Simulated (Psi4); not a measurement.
Run report: AlNH3O, polarizability calculation

System: AlNH3O, multiplicity 2.
Method: B3LYP5/pcSseg-1, UKS, DKH3 (Psi4 1.11).

The geometry comes from this level: PBE0-D4/def2-TZVP.

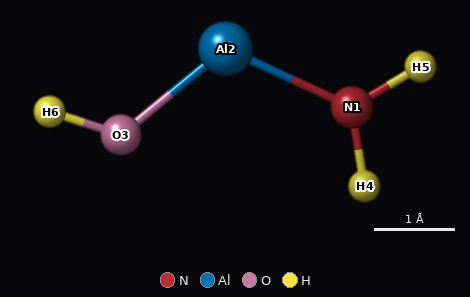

Figure 1. The structure (ball-and-stick view, seen at a tilt; atoms are numbered from 1 in the order of the input). Sticks mark near contacts. Bond lengths as drawn: Al–N 1.77 Å, Al–O 1.71 Å, H–N 1.01 Å and H–O 0.96 Å.

Key numbers:

| quantity | value |
| --- | --- |
| outcome | converged |
| total energy | −374.616643 hartree |
| basis functions | 73 |
| ⟨S²⟩ | 0.751 |
| dipole moment | 0.97 D |
| hardware | 1 thread of Intel Xeon @ 2.80GHz (Skylake/Cascade Lake), 24 GiB of memory available, shared host |
| wall time | 28 s |
| peak memory | 0.43 GiB |

Input (alh3no.in):
```
memory 1600 MB

molecule m {
  0 2
  N     -0.923900     0.240200    -0.760800
  Al     0.595200     0.601300     0.070700
  O      1.194100    -0.618500     1.101200
  H     -1.434300    -0.623600    -0.657200
  H     -1.394700     0.861600    -1.396800
  H      2.005700    -0.525100     1.596800
  units angstrom
  no_reorient
  no_com
}

set basis pcSseg-1
set reference uks
set scf_type mem_df
set relativistic dkh
set dkh_order 3

result, w = properties('b3lyp5', properties=['dipole_polarizabilities'], return_wfn=True)
print_variables()
```

Command:
```bash
psi4 alh3no.in alh3no.out -n 1
```

Output:
```
Psi4 1.11 release

   => Loading Basis Set <=

    Name: PCSSEG-1
    Role: ORBITAL
    Keyword: BASIS

         ---------------------------------------------------------
                                   SCF
                              UKS Reference
                        1 Threads,   1525 MiB Core
         ---------------------------------------------------------

  ==> Geometry <==

    Molecular point group: c1
    Full point group: C1

    Geometry (in Angstrom), charge = 0, multiplicity = 2:

       Center              X                  Y                   Z               Mass
    ------------   -----------------  -----------------  -----------------  -----------------
         N           -0.923900000000     0.240200000000    -0.760800000000    14.003074004430
         AL           0.595200000000     0.601300000000     0.070700000000    26.981538530000
         O            1.194100000000    -0.618500000000     1.101200000000    15.994914619570
         H           -1.434300000000    -0.623600000000    -0.657200000000     1.007825032230
         H           -1.394700000000     0.861600000000    -1.396800000000     1.007825032230
         H            2.005700000000    -0.525100000000     1.596800000000     1.007825032230

  Running in c1 symmetry.

  Rotational constants: A =      0.92031  B =      0.19878  C =      0.16350 [cm^-1]
  Rotational constants: A =  27590.28124  B =   5959.33785  C =   4901.55336 [MHz]
  Nuclear repulsion =   93.731213434316217

  Charge       = 0
  Multiplicity = 2
  Electrons    = 31
  Nalpha       = 16
  Nbeta        = 15

  ==> Algorithm <==

  SCF Algorithm Type is MEM_DF.
  DIIS enabled.
  MOM disabled.
  Fractional occupation disabled.
  Guess Type is SAD.
  Energy threshold   = 1.00e-06
  Density threshold  = 1.00e-06
  Integral threshold = 1.00e-12

  ==> Primary Basis <==

  Basis Set: PCSSEG-1
    Blend: PCSSEG-1
    Number of shells: 33
    Number of basis functions: 73
    Number of Cartesian functions: 76
    Spherical Harmonics?: true
    Max angular momentum: 2

  ==> DFT Potential <==

   => LibXC <=

    Version 7.1.2

   => Composite Functional: B3LYP5 <=

    B3LYP5 Hyb-GGA Exchange-Correlation Functional

    Deriv               =              1
    GGA                 =           TRUE
    Meta                =          FALSE

    Exchange Hybrid     =           TRUE
    MP2 Hybrid          =          FALSE

   => Exchange Functionals <=

    0.0800   Slater exchange
    0.7200         Becke 88

   => Exact (HF) Exchange <=

    0.2000               HF

   => Correlation Functionals <=

    0.1900   Vosko, Wilk & Nusair (VWN5)
    0.8100   Lee, Yang & Parr

   => LibXC Density Thresholds  <==

    XC_HYB_GGA_XC_B3LYP5:  1.00E-15

   => Molecular Quadrature <=

    Radial Scheme          =       TREUTLER
    Pruning Scheme         =           NONE
    Nuclear Scheme         =       TREUTLER

    Blocking Scheme        =         OCTREE
    BS radius alpha        =              1
    Pruning alpha          =              1
    Radial Points          =             75
    Spherical Points       =            302
    Total Points           =         131092
    Total Blocks           =           1035
    Max Points             =            256
    Max Functions          =             72
    Weights Tolerance      =       1.00E-15

   => Loading Basis Set <=

    Name: (PCSSEG-1 AUX)
    Role: JKFIT
    Keyword: DF_BASIS_SCF

   => Loading Basis Set <=

    Name: (PCSSEG-1 AUX)
    Role: DECON
    Keyword: BASIS_RELATIVISTIC

  ==> Integral Setup <==

  DFHelper Memory: AOs need 0.015 GiB; user supplied 0.919 GiB.
  SCF_SUBTYPE=INCORE selected. In-core MEM_DF algorithm will be used.
  Using in-core AOs.

  ==> MemDFJK: Density-Fitted J/K Matrices <==

    J tasked:                   Yes
    K tasked:                   Yes
    wK tasked:                   No
    Memory [MiB]:               940
    Algorithm:                 Core
    Schwarz Cutoff:           1E-12
    Mask sparsity (%):       2.5521
    Fitting Condition:        1E-10

   => Auxiliary Basis Set <=

  Basis Set: (PCSSEG-1 AUX)
    Blend: DEF2-UNIVERSAL-JKFIT
    Number of shells: 106
    Number of basis functions: 336
    Number of Cartesian functions: 401
    Spherical Harmonics?: true
    Max angular momentum: 4

  Cached 100.0% of DFT collocation blocks in 0.199 [GiB].

    Computing 3-order Douglas-Kroll-Hess integrals.
    Adding Douglas-Kroll-Hess corrections to the potential integrals.
  Minimum eigenvalue in the overlap matrix is 2.6842027560E-02.
  Reciprocal condition number of the overlap matrix is 5.8617241309E-03.
    Using symmetric orthogonalization.

  ==> Pre-Iterations <==

  SCF Guess: Superposition of Atomic Densities via on-the-fly atomic UHF (no occupation information).

   -------------------------
    Irrep   Nso     Nmo
   -------------------------
     A         73      73
   -------------------------
    Total      73      73
   -------------------------

  ==> Iterations <==

                           Total Energy        Delta E     RMS |[F,P]|

   @DF-UKS iter SAD:  -373.88187925801196   -3.73882e+02   0.00000e+00
   @DF-UKS iter   1:  -374.03424652616235   -1.52367e-01   1.69091e-02 ADIIS/DIIS
   @DF-UKS iter   2:  -372.15497027476187    1.87928e+00   2.85866e-02 ADIIS/DIIS
   @DF-UKS iter   3:  -374.60223478541957   -2.44726e+00   2.06332e-03 ADIIS/DIIS
   @DF-UKS iter   4:  -374.61530373311564   -1.30689e-02   7.86250e-04 ADIIS/DIIS
   @DF-UKS iter   5:  -374.61636098070329   -1.05725e-03   3.42694e-04 ADIIS/DIIS
   @DF-UKS iter   6:  -374.61658121933579   -2.20239e-04   1.72258e-04 ADIIS/DIIS
   @DF-UKS iter   7:  -374.61664166698802   -6.04477e-05   1.55836e-05 DIIS
   @DF-UKS iter   8:  -374.61664267868701   -1.01170e-06   3.80799e-06 DIIS
   @DF-UKS iter   9:  -374.61664273019983   -5.15128e-08   8.56557e-07 DIIS
  Energy and wave function converged.

  ==> Post-Iterations <==

   Electrons on quadrature grid:
      Nalpha   =   16.0000193641 ; deviation = 1.936e-05
      Nbeta    =   15.0000192410 ; deviation = 1.924e-05
      Ntotal   =   31.0000386051 ; deviation = 3.861e-05

   @Spin Contamination Metric:   1.394629445E-03
   @S^2 Expected:                7.500000000E-01
   @S^2 Observed:                7.513946294E-01
   @S   Expected:                5.000000000E-01
   @S   Observed:                5.000000000E-01

    Orbital Energies [Eh]
    ---------------------

    Alpha Occupied:

       1A    -56.138643     2A    -19.108872     3A    -14.281037
       4A     -4.141863     5A     -2.681099     6A     -2.680670
       7A     -2.676338     8A     -0.968182     9A     -0.819086
      10A     -0.496282    11A     -0.468803    12A     -0.408400
      13A     -0.346485    14A     -0.316036    15A     -0.252331
      16A     -0.195250

    Alpha Virtual:

      17A     -0.005704    18A      0.030955    19A      0.043526
      20A      0.103917    21A      0.121400    22A      0.125818
      23A      0.157588    24A      0.215389    25A      0.302469
      26A      0.338437    27A      0.473451    28A      0.584956
      29A      0.591700    30A      0.607655    31A      0.643840
      32A      0.687833    33A      0.703092    34A      0.703553
      35A      0.789600    36A      0.845013    37A      0.854120
      38A      0.928614    39A      1.009414    40A      1.059687
      41A      1.143950    42A      1.491415    43A      1.518591
      44A      1.732438    45A      1.813591    46A      1.955781
      47A      2.047416    48A      2.058945    49A      2.157234
      50A      2.200526    51A      2.264840    52A      2.319089
      53A      2.320831    54A      2.334157    55A      2.450725
      56A      2.509090    57A      2.596076    58A      2.620918
      59A      2.774118    60A      2.866843    61A      2.971819
      62A      3.322829    63A      3.351248    64A      3.596304
      65A      4.355950    66A      4.896060    67A      5.469397
      68A      5.522217    69A      5.558821    70A      6.324795
      71A     11.765708    72A     11.829288    73A     11.911253

    Beta Occupied:

       1A    -56.135649     2A    -19.105959     3A    -14.279088
       4A     -4.137653     5A     -2.678139     6A     -2.674564
       7A     -2.673110     8A     -0.961447     9A     -0.815837
      10A     -0.492926    11A     -0.465731    12A     -0.398477
      13A     -0.330829    14A     -0.313508    15A     -0.251058

    Beta Virtual:

      16A     -0.093284    17A      0.014731    18A      0.040438
      19A      0.049423    20A      0.107929    21A      0.125026
      22A      0.132981    23A      0.179465    24A      0.228685
      25A      0.307550    26A      0.357103    27A      0.501991
      28A      0.593618    29A      0.600501    30A      0.625537
      31A      0.645802    32A      0.691107    33A      0.709827
      34A      0.710142    35A      0.796105    36A      0.857139
      37A      0.857837    38A      0.933200    39A      1.023397
      40A      1.065996    41A      1.146424    42A      1.494957
      43A      1.519412    44A      1.732889    45A      1.816733
      46A      1.959027    47A      2.049981    48A      2.061322
      49A      2.165090    50A      2.217087    51A      2.271079
      52A      2.324278    53A      2.325768    54A      2.337527
      55A      2.452674    56A      2.511323    57A      2.601181
      58A      2.622837    59A      2.774666    60A      2.871244
      61A      2.976913    62A      3.325634    63A      3.353435
      64A      3.597621    65A      4.356622    66A      4.901705
      67A      5.471371    68A      5.533762    69A      5.560439
      70A      6.327215    71A     11.768067    72A     11.835539
      73A     11.912902

    Final Occupation by Irrep:
              A
    DOCC [    15 ]
    SOCC [     1 ]
    NA   [    16 ]
    NB   [    15 ]

  @DF-UKS Final Energy:  -374.61664273019983

   => Energetics <=

    Nuclear Repulsion Energy =             93.7312134343162171
    One-Electron Energy =                -704.6633747374633003
    Two-Electron Energy =                 264.7789438171319034
    DFT Exchange-Correlation Energy =     -28.4634252441846876
    Empirical Dispersion Energy =           0.0000000000000000
    VV10 Nonlocal Energy =                  0.0000000000000000
    Total Energy =                       -374.6166427301998283

  UHF NO Occupations:
  HONO-2 :   14  A 1.9997049
  HONO-1 :   15  A 1.9996797
  HONO-0 :   16  A 1.0000000
  LUNO+0 :   17  A 0.0003203
  LUNO+1 :   18  A 0.0002951
  LUNO+2 :   19  A 0.0000593
  LUNO+3 :   20  A 0.0000071

Computation Completed

Properties will be evaluated at   0.000000,   0.000000,   0.000000 [a0]

Properties computed using the B3LYP5 density matrix

 Multipole Moments:

 ------------------------------------------------------------------------------------
     Multipole            Electronic (a.u.)      Nuclear  (a.u.)        Total (a.u.)
 ------------------------------------------------------------------------------------

 L = 1.  Multiply by 2.5417464519 to convert [e a0] to [Debye]
 Dipole X            :        -18.8102633           18.8968833            0.0866200
 Dipole Y            :         -7.7038431            8.0562804            0.3524373
 Dipole Z            :         -7.5804630            7.4566703           -0.1237927
 Magnitude           :                                                    0.3834576

 ------------------------------------------------------------------------------------

         ---------------------------------------------------------
                       CPSCF Linear Response Solver
         ---------------------------------------------------------

   ==> Requested Responses <==

    Dipole polarizabilities

   ==> Coupled-Perturbed UKS Solver <==

    Maxiter             =         100
    Convergence         =   1.000E-06
    Number of equations =           6
   -----------------------------------------------------
     Iter   Residual RMS      Max RMS  Remain  Time [s]
   -----------------------------------------------------
    Guess      2.484e+00    2.570e+00       3         2
        1      1.293e+00    1.431e+00       3         3
        2      3.928e-01    4.030e-01       3         5
        3      1.061e-01    1.190e-01       3         7
        4      4.662e-02    5.184e-02       3         8
        5      1.367e-02    1.583e-02       3        10
        6      3.739e-03    5.208e-03       3        12
        7      9.896e-04    1.428e-03       3        13
        8      2.246e-04    3.031e-04       3        15
        9      6.880e-05    8.741e-05       3        16
       10      1.478e-05    1.795e-05       3        18
       11      4.087e-06    4.324e-06       3        20
       12      9.409e-07    9.928e-07       0        21
   -----------------------------------------------------

    Solver has converged.

   ==> Response Properties <==

    => Dipole polarizabilities <=

              X          Y          Z
    ----- ---------- ---------- ----------
      X     43.95987   -1.88834    6.48698
      Y     -1.88834   34.68156   -0.72354
      Z      6.48698   -0.72354   40.45106

	total time  =         26 seconds =       0.43 minutes

  Variable Map:
  ----------------------------------------------------------------------------
  "CURRENT ENERGY"              =>    -374.616642730200
  "CURRENT REFERENCE ENERGY"    =>    -374.616642730200
  "DD SOLVATION ENERGY"         =>       0.000000000000
  "DFT FUNCTIONAL TOTAL ENERGY" =>    -374.616642730200
  "DFT TOTAL ENERGY"            =>    -374.616642730200
  "DFT VV10 ENERGY"             =>       0.000000000000
  "DFT XC ENERGY"               =>     -28.463425244185
  "DIPOLE POLARIZABILITY XX"    =>      43.959867476509
  "DIPOLE POLARIZABILITY XY"    =>      -1.888343603712
  "DIPOLE POLARIZABILITY XZ"    =>       6.486975267855
  "DIPOLE POLARIZABILITY YX"    =>      -1.888340934060
  "DIPOLE POLARIZABILITY YY"    =>      34.681558482237
  "DIPOLE POLARIZABILITY YZ"    =>      -0.723537641358
  "DIPOLE POLARIZABILITY ZX"    =>       6.486975572957
  "DIPOLE POLARIZABILITY ZY"    =>      -0.723535585851
  "DIPOLE POLARIZABILITY ZZ"    =>      40.451061699056
  "GRID ELECTRONS ALPHA"        =>      16.000019364102
  "GRID ELECTRONS BETA"         =>      15.000019240967
  "GRID ELECTRONS TOTAL"        =>      31.000038605068
  "NUCLEAR REPULSION ENERGY"    =>      93.731213434316
  "ONE-ELECTRON ENERGY"         =>    -704.663374737463
  "PCM POLARIZATION ENERGY"     =>       0.000000000000
  "PE ENERGY"                   =>       0.000000000000
  "SCF ITERATION ENERGY"        =>    -374.616642730200
  "SCF ITERATIONS"              =>       9.000000000000
  "SCF TOTAL ENERGY"            =>    -374.616642730200
  "TWO-ELECTRON ENERGY"         =>     264.778943817132
  "XC GRID RADIAL POINTS"       =>      75.000000000000
  "XC GRID SPHERICAL POINTS"    =>     302.000000000000
  "XC GRID TOTAL POINTS"        =>  131092.000000000000

  Array Variable Map:
  ----------------------------------------------------------------------------
  "B3LYP5 DIPOLE"               =>       0.086620033653 ... -0.123792718726 1 by 3
  "SCF DIPOLE"                  =>       0.086620033653 ... -0.123792718726 1 by 3
  "SCF TOTAL ENERGIES"          =>    -373.881879258012 ... -374.616642730200 1 by 10

    Psi4 run time: 0:00:26.43
```
